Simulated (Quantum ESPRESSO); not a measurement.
# Angle-resolved view of the (110) face of bcc Mo (8-atom slab), part 2 of 4

Wanted: the bands by layer, the work function or ionisation potential, and valence spectra of the (110) face of bcc Mo (8-atom slab).

Quantum ESPRESSO 7.5; DFT, PBEsol, plane waves, ultrasoft GBRV pseudopotentials, scalar-relativistic.

So far: The structure; Relaxation.

## (3) Self-consistent run

The self-consistent run comes first.

scf.in reads:

```
&control
  calculation = 'scf'
  prefix = 'pes'
  outdir = './tmp'
  pseudo_dir = './pp'
  tprnfor = .true.
/
&system
  ibrav = 0
  nat = 8
  ntyp = 1
  ecutwfc = 40.0
  ecutrho = 200.0
  occupations = 'smearing'
  nbnd = 65
  smearing = 'fd'
  degauss = 0.00367
/
&electrons
  conv_thr = 4.8e-08
  mixing_beta = 0.3
  electron_maxstep = 120
  mixing_mode = 'local-TF'
/
ATOMIC_SPECIES
Mo 95.9500 mo_pbesol_v1.uspp.F.UPF
CELL_PARAMETERS angstrom
 3.146999920 0.000000000 0.000000000
 1.573499960 2.225265680 0.000000000
 0.000000000 0.000000000 29.576855350
ATOMIC_POSITIONS crystal
Mo 0.000000000 0.000000000 0.759489320
Mo 0.500000000 0.000000000 0.688783260
Mo 0.000000000 0.000000000 0.613317570
Mo 0.500000000 0.000000000 0.537618350
Mo 0.000000000 0.000000000 0.462381650
Mo 0.500000000 0.000000000 0.386682430
Mo 0.000000000 0.000000000 0.311216740
Mo 0.500000000 0.000000000 0.240510680
K_POINTS automatic
16 16 1 0 0 0
```

Run with:

```bash
$ OMP_NUM_THREADS=1 mpirun -n 4 pw.x -nk 4 -in scf.in > scf.out
```

The program printed:

```text
[banner, memory and clock lines left out]
Program PWSCF v.7.5 starts

          URL

     Message from routine setup:
     using ibrav=0 with symmetry is DISCOURAGED, use correct ibrav instead

     G-vector sticks info

     bravais-lattice index     =            0
     lattice parameter (alat)  =       5.9470  a.u.
     unit-cell volume          =    1397.7426 (a.u.)^3
     number of atoms/cell      =            8
     number of atomic types    =            1
     number of electrons       =       112.00
     number of Kohn-Sham states=           65
     kinetic-energy cutoff     =      40.0000  Ry
     charge density cutoff     =     200.0000  Ry
     scf convergence threshold =      4.8E-08
     mixing beta               =       0.3000
     number of iterations used =            8  local-TF  mixing
     Exchange-correlation= SLA  PW   PSX  PSC
                           (   1   4  10   8   0   0   0)

     celldm(1)=   5.946968  celldm(2)=   0.000000  celldm(3)=   0.000000
     celldm(4)=   0.000000  celldm(5)=   0.000000  celldm(6)=   0.000000

     crystal axes: (cart. coord. in units of alat)
               a(1) = (   1.000000   0.000000   0.000000 )
               a(2) = (   0.500000   0.707107   0.000000 )
               a(3) = (   0.000000   0.000000   9.398429 )

     reciprocal axes: (cart. coord. in units 2 pi/alat)
               b(1) = (  1.000000 -0.707107  0.000000 )
               b(2) = (  0.000000  1.414213  0.000000 )
               b(3) = (  0.000000  0.000000  0.106401 )

     PseudoPot. # 1 for Mo read from file:
     ./pp/mo_pbesol_v1.uspp.F.UPF
     Pseudo is Ultrasoft + core correction, Zval = 14.0
     Generated by new atomic code, or converted to UPF format
     Using radial grid of  889 points,  6 beta functions with:
                l(1) =   0
                l(2) =   0
                l(3) =   1
                l(4) =   1
                l(5) =   2
                l(6) =   2
     Q(r) pseudized with  6 coefficients,  rinner =    1.000   1.000   1.000
                                                       1.000   1.000

     atomic species   valence    mass     pseudopotential
     Mo               14.00    95.95000     Mo( 1.00)

      8 Sym. Ops., with inversion, found ( 4 have fractional translation)

   Cartesian axes

     site n.     atom                  positions (alat units)
         1        Mo     tau(   1) = (   0.0000000   0.0000000   7.1380065  )
         2        Mo     tau(   2) = (   0.5000000   0.0000000   6.4734806  )
         3        Mo     tau(   3) = (   0.0000000   0.0000000   5.7642216  )
         4        Mo     tau(   4) = (   0.5000000   0.0000000   5.0527679  )
         5        Mo     tau(   5) = (   0.0000000   0.0000000   4.3456611  )
         6        Mo     tau(   6) = (   0.5000000   0.0000000   3.6342074  )
         7        Mo     tau(   7) = (   0.0000000   0.0000000   2.9249484  )
         8        Mo     tau(   8) = (   0.5000000   0.0000000   2.2604226  )

     number of k points=    73  Fermi-Dirac smearing, width (Ry)=  0.0037
                       cart. coord. in units 2pi/alat
        k(    1) = (   0.0000000   0.0000000   0.0000000), wk =   0.0078125
        k(    2) = (   0.0000000   0.0883883   0.0000000), wk =   0.0156250
        k(    3) = (   0.0000000   0.1767766   0.0000000), wk =   0.0156250
        k(    4) = (   0.0000000   0.2651650   0.0000000), wk =   0.0156250
        k(    5) = (   0.0000000   0.3535533   0.0000000), wk =   0.0156250
        k(    6) = (   0.0000000   0.4419416   0.0000000), wk =   0.0156250
        k(    7) = (   0.0000000   0.5303299   0.0000000), wk =   0.0156250
        k(    8) = (   0.0000000   0.6187182   0.0000000), wk =   0.0156250
        k(    9) = (   0.0000000  -0.7071066   0.0000000), wk =   0.0078125
        k(   10) = (   0.0625000  -0.0441942   0.0000000), wk =   0.0312500
        k(   11) = (   0.0625000   0.1325825   0.0000000), wk =   0.0312500
        k(   12) = (   0.0625000   0.2209708   0.0000000), wk =   0.0312500
        k(   13) = (   0.0625000   0.3093591   0.0000000), wk =   0.0312500
        k(   14) = (   0.0625000   0.3977474   0.0000000), wk =   0.0312500
        k(   15) = (   0.0625000   0.4861358   0.0000000), wk =   0.0312500
        k(   16) = (   0.0625000   0.5745241   0.0000000), wk =   0.0312500
[...]
k(   66) = (   0.4375000  -0.9280774   0.0000000), wk =   0.0312500
        k(   67) = (   0.4375000  -0.8396890   0.0000000), wk =   0.0312500
        k(   68) = (   0.4375000  -0.7513007   0.0000000), wk =   0.0312500
        k(   69) = (  -0.5000000   0.3535533   0.0000000), wk =   0.0156250
        k(   70) = (  -0.5000000   0.4419416   0.0000000), wk =   0.0312500
        k(   71) = (  -0.5000000   0.5303299   0.0000000), wk =   0.0312500
        k(   72) = (  -0.5000000   0.6187182   0.0000000), wk =   0.0312500
        k(   73) = (  -0.5000000   0.7071066   0.0000000), wk =   0.0156250

     Dense  grid:    66833 G-vectors     FFT dimensions: (  30,  24, 256)

     Smooth grid:    47695 G-vectors     FFT dimensions: (  24,  24, 225)

     Check: negative core charge=   -0.000001

     Initial potential from superposition of free atoms

     starting charge     111.9923, renormalised to     112.0000

     negative rho (up, down):  2.939E-03 0.000E+00
     Starting wfcs are  104 randomized atomic wfcs

     per-process dynamical memory:   170.2 Mb

     Self-consistent Calculation

     iteration #  1     ecut=    40.00 Ry     beta= 0.30
     Davidson diagonalization with overlap
     ethr =  1.00E-02,  avg # of iterations =  2.0

     negative rho (up, down):  1.116E-03 0.000E+00

     total energy              =   -1114.64849933 Ry
     estimated scf accuracy    <       3.86080539 Ry

     iteration #  2     ecut=    40.00 Ry     beta= 0.30
     Davidson diagonalization with overlap
     ethr =  3.45E-03,  avg # of iterations =  1.0

     negative rho (up, down):  3.072E-04 0.000E+00

     total energy              =   -1114.45617642 Ry
     estimated scf accuracy    <       2.05163053 Ry

     iteration #  3     ecut=    40.00 Ry     beta= 0.30
     Davidson diagonalization with overlap
     ethr =  1.83E-03,  avg # of iterations =  1.7

     negative rho (up, down):  4.083E-04 0.000E+00

     total energy              =   -1114.51370259 Ry
     estimated scf accuracy    <       0.14074268 Ry

     iteration #  4     ecut=    40.00 Ry     beta= 0.30
     Davidson diagonalization with overlap
     ethr =  1.26E-04,  avg # of iterations =  5.0

     negative rho (up, down):  5.660E-04 0.000E+00

[...]
-23.4575 -23.4572 -23.4428 -23.4369 -23.3739 -23.3720 -23.2785 -23.2785
     3.9042   4.2897   4.9250   5.5845   5.7349   5.7913   6.0168   6.0443
     7.6338   7.7108   7.9887   8.3894   8.8228   9.2493   9.4367   9.5273
     9.5330   9.6159   9.6491   9.7597   9.7876   9.8012  10.0196  10.1761
    10.6634  11.1683  11.6628  12.0197  12.1450  12.1607  12.3726  12.4119
    12.4886

          k = 0.0000 0.0884 0.0000 (  5927 PWs)   bands (ev):

   -50.1662 -50.1554 -50.1045 -50.0432 -49.9813 -49.9207 -49.8349 -49.8344
   -24.8302 -24.7591 -24.5688 -24.2955 -24.0070 -23.9239 -23.9086 -23.8215
   -23.7321 -23.7153 -23.6078 -23.5595 -23.5474 -23.5423 -23.5034 -23.5007
   -23.4999 -23.4849 -23.4833 -23.4661 -23.3923 -23.3904 -23.3235 -23.3231
     4.0767   4.4588   5.0882   5.7382   5.8765   5.9340   6.1715   6.2048
     7.8074   7.8824   8.1561   8.5495   8.9726   9.3849   9.4499   9.4586
     9.6120   9.6281   9.7398   9.7857   9.7981   9.8058   9.9407   9.9635
    10.6003  10.6953  11.3059  11.5037  11.6012  11.6783  11.6998  11.9890
    12.0089

          k = 0.0000 0.1768 0.0000 (  5909 PWs)   bands (ev):

[...]
11.5157

          k = 0.0000 0.2652 0.0000 (  5889 PWs)   bands (ev):

[...]
11.3257

          k = 0.0000 0.3536 0.0000 (  5904 PWs)   bands (ev):

[...]
11.5480

          k = 0.0000 0.4419 0.0000 (  5930 PWs)   bands (ev):

[...]
12.3161

          k = 0.0000 0.5303 0.0000 (  5968 PWs)   bands (ev):

[...]
13.3866

          k = 0.0000 0.6187 0.0000 (  5984 PWs)   bands (ev):

[...]
14.4806

          k = 0.0000-0.7071 0.0000 (  5966 PWs)   bands (ev):

[...]
14.7352

          k = 0.0625-0.0442 0.0000 (  5936 PWs)   bands (ev):

[...]
12.2863

          k = 0.0625 0.1326 0.0000 (  5934 PWs)   bands (ev):

[...]
11.8442

          k = 0.0625 0.2210 0.0000 (  5923 PWs)   bands (ev):

[...]
11.5519

          k = 0.0625 0.3094 0.0000 (  5911 PWs)   bands (ev):

[...]
11.5446

          k = 0.0625 0.3977 0.0000 (  5935 PWs)   bands (ev):

[...]
12.2311

          k = 0.0625 0.4861 0.0000 (  5957 PWs)   bands (ev):

[...]
13.1425

          k = 0.0625 0.5745 0.0000 (  5989 PWs)   bands (ev):

[...]
13.8606

          k = 0.0625-0.7513 0.0000 (  5992 PWs)   bands (ev):

[...]
k = 0.1250-0.0884 0.0000 (  5937 PWs)   bands (ev):

[...]
k = 0.1250 0.0000 0.0000 (  5918 PWs)   bands (ev):

[...]
k = 0.1250 0.1768 0.0000 (  5947 PWs)   bands (ev):

[...]
k = 0.1250-0.7955 0.0000 (  6012 PWs)   bands (ev):

[...]
k = 0.1250-0.7071 0.0000 (  6010 PWs)   bands (ev):

[...]
k = 0.1875-0.1326 0.0000 (  5946 PWs)   bands (ev):

[...]
k = 0.1875-0.0442 0.0000 (  5947 PWs)   bands (ev):

[...]
k = 0.1875 0.4861 0.0000 (  5964 PWs)   bands (ev):

[...]
k = 0.1875-0.8397 0.0000 (  6008 PWs)   bands (ev):

[...]
k = 0.1875-0.7513 0.0000 (  6012 PWs)   bands (ev):

[...]
k = 0.2500-0.1768 0.0000 (  5977 PWs)   bands (ev):

[...]
k = 0.2500-0.0884 0.0000 (  5969 PWs)   bands (ev):

[...]
k = 0.2500 0.0000 0.0000 (  5974 PWs)   bands (ev):

[...]
k = 0.2500 0.2652 0.0000 (  5978 PWs)   bands (ev):

[...]
k = 0.2500 0.3536 0.0000 (  5973 PWs)   bands (ev):

[...]
k = 0.2500 0.4419 0.0000 (  5956 PWs)   bands (ev):

[...]
k = 0.2500-0.8839 0.0000 (  5973 PWs)   bands (ev):

[...]
k = 0.2500-0.7955 0.0000 (  5989 PWs)   bands (ev):

[...]
k = 0.2500-0.7071 0.0000 (  6022 PWs)   bands (ev):

[...]
k = 0.3125-0.2210 0.0000 (  5995 PWs)   bands (ev):

[...]
k = 0.3125 0.3094 0.0000 (  5991 PWs)   bands (ev):

[...]
k = 0.3125 0.3977 0.0000 (  5968 PWs)   bands (ev):

[...]
k = 0.3750 0.3536 0.0000 (  5986 PWs)   bands (ev):

[...]
k = 0.4375-0.3094 0.0000 (  5998 PWs)   bands (ev):

[...]
k = 0.4375-0.2210 0.0000 (  5993 PWs)   bands (ev):

[...]
k = 0.4375-0.1326 0.0000 (  5994 PWs)   bands (ev):

[...]
k = 0.4375-0.0442 0.0000 (  5998 PWs)   bands (ev):

[...]
k = 0.4375-1.0165 0.0000 (  5979 PWs)   bands (ev):

[...]
k = 0.4375-0.9281 0.0000 (  5979 PWs)   bands (ev):

[...]
13.1715

          k = 0.4375-0.8397 0.0000 (  5977 PWs)   bands (ev):

[...]
13.2723

          k = 0.4375-0.7513 0.0000 (  5996 PWs)   bands (ev):

[...]
13.3571

          k =-0.5000 0.3536 0.0000 (  5980 PWs)   bands (ev):

[...]
13.3948

          k =-0.5000 0.4419 0.0000 (  5982 PWs)   bands (ev):

[...]
13.1336

          k =-0.5000 0.5303 0.0000 (  5990 PWs)   bands (ev):

[...]
13.1796

          k =-0.5000 0.6187 0.0000 (  6002 PWs)   bands (ev):

[...]
13.2275

          k =-0.5000 0.7071 0.0000 (  6014 PWs)   bands (ev):

   -49.9493 -49.9492 -49.9191 -49.9128 -49.8991 -49.8838 -49.7586 -49.7586
   -24.6228 -24.6067 -24.5769 -24.5411 -24.4335 -24.3906 -24.2495 -24.1740
   -24.1670 -24.1582 -24.1123 -24.0560 -23.9979 -23.9938 -23.9413 -23.9179
   -23.8415 -23.8414 -23.7531 -23.7479 -23.6283 -23.6260 -23.5670 -23.5669
     7.0633   7.0998   7.1818   7.2277   7.4185   7.7157   7.9128   7.9146
     8.0443   8.0825   8.1153   8.2243   8.2679   8.3760   8.4153   8.7921
     9.1308   9.2997   9.4034   9.5474   9.6243   9.7627  10.0258  10.0565
    10.1359  10.7231  11.2769  11.9451  11.9801  12.4401  12.5779  13.0813
    13.0948

     the Fermi energy is    11.0439 ev

!    total energy              =   -1114.51803358 Ry
     estimated scf accuracy    <          9.3E-09 Ry
     smearing contrib. (-TS)   =      -0.00329313 Ry
     internal energy E=F+TS    =   -1114.51474045 Ry

     The total energy is F=E-TS. E is the sum of the following terms:
     one-electron contribution =   -9780.21271219 Ry
     hartree contribution      =    4917.60009503 Ry
     xc contribution           =    -153.61974186 Ry
     ewald contribution        =    3901.71761858 Ry

     convergence has been achieved in  20 iterations

     negative rho (up, down):  3.411E-03 0.000E+00

     Forces acting on atoms (cartesian axes, Ry/au):

     atom    1 type  1   force =     0.00000000    0.00000000    0.00107630
     atom    2 type  1   force =     0.00000000    0.00000000   -0.00708023
     atom    3 type  1   force =     0.00000000    0.00000000   -0.00535758
     atom    4 type  1   force =     0.00000000    0.00000000    0.00267210
     atom    5 type  1   force =     0.00000000    0.00000000   -0.00267210
     atom    6 type  1   force =     0.00000000    0.00000000    0.00535758
     atom    7 type  1   force =     0.00000000   -0.00000000    0.00708023
     atom    8 type  1   force =     0.00000000    0.00000000   -0.00107630

     Total force =     0.013201     Total SCF correction =     0.000616

     XML data file, charge density, pseudopotentials, collected wavefunctions

                                        0.00s GPU  (    2097 calls)
```

Run time: 5.3 min. Hardware: 4 MPI ranks of Arm Neoverse V2, shared host; 21 min of CPU time.

This step gave:

```yaml
free_energy: -15163.7903 eV
fermi_energy: 11.04 eV
```

## (4) Planar potential and vacuum level

pp.x writes the bare plus Hartree potential and average.x takes its planar mean, whose flat part in the vacuum is the vacuum level.

pp.in reads:

```
&inputpp
  prefix = 'pes'
  outdir = './tmp'
  filplot = 'v.dat'
  plot_num = 11
/
```

average.in reads:

```
1
v.dat
1.0
400
3
3.779
```

Run with:

```bash
$ OMP_NUM_THREADS=1 pp.x -in pp.in > pp.out
$ OMP_NUM_THREADS=1 average.x < average.in > average.out
```

The program printed:

```text
[banner, memory and clock lines left out]
Program POST-PROC v.7.5 starts

          URL

     ./tmp/pes.save/

     IMPORTANT: XC functional enforced from input :
     Exchange-correlation= PBESOL
                           (   1   4  10   8   0   0   0)
     Any further DFT definition will be discarded
     Please, verify this is what you really want

     G-vector sticks info

     Check: negative core charge=   -0.000001

     negative rho (up, down):  3.411E-03 0.000E+00

     Calling punch_plot, plot_num =  11
     Writing data to file  v.dat
     Message from routine chdens:
     namelist plot not found or invalid, exiting
```

Wall time 1.6 s (1 MPI rank).

Numbers from this step:

| Quantity | Value |
| --- | --- |
| work function, upper face | 4.671 eV |
| work function, lower face | 4.671 eV |

The planar mean, electrostatic potential oscillates, so the rows of the table below give means over windows of 2.22 Å about each position, cut where the curve ends. Its maxima inside the range that stand out by 2 % of the span (Å: eV): 8.1: -3.42, 10.4: -2.15, 12.6: -1.96, 14.8: -2.09, 17.0: -1.96, 19.2: -2.15, 21.4: -3.42. Its minima: 7.1: -34.2, 9.2: -34.5, 11.5: -34.4, 13.7: -34.5, 15.9: -34.5, 18.1: -34.4, 20.4: -34.5, 22.5: -34.2.

From the Fermi level. The planar mean, electrostatic potential by z; means over each step:

```csv
z (Å),"planar mean, electrostatic potential (eV)"
1.11,4.67
3.33,4.65
5.55,0.421
7.77,-17.5
9.99,-16.1
12.21,-15.9
14.43,-16.1
16.65,-15.9
18.87,-16.1
21.09,-17.8
23.31,-10.6
25.53,4.55
27.75,4.67
```

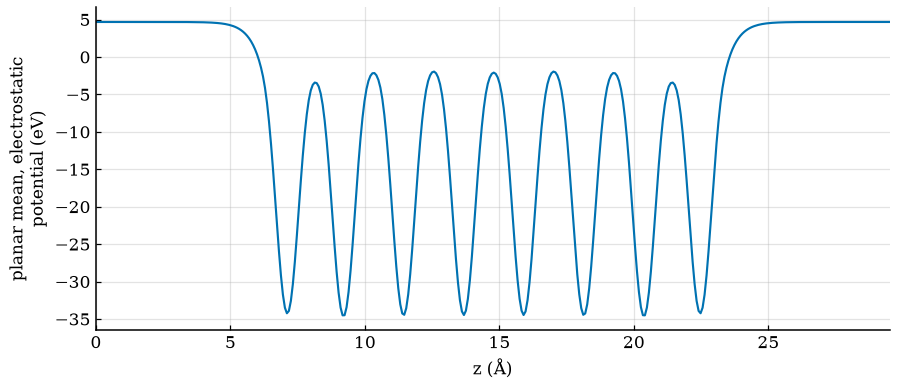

Planar mean, electrostatic potential against z.

[end of part 2 of 4]

[Logs are printed without paths, hosts, clocks, repeated set-up lines and the standing remarks that a program may print on its own settings, such as how far it seeks lower states.]

[Hosts, paths, dates, database ids (printed as entryN), source tags and the programs' standing remarks are cut or masked in the printed files.]

[Maps of the electrostatic potential energy from the unnamed code leave out the sawtooth potential of an applied field or a dipole correction, so their vacuum need not be flat; work functions include it.]
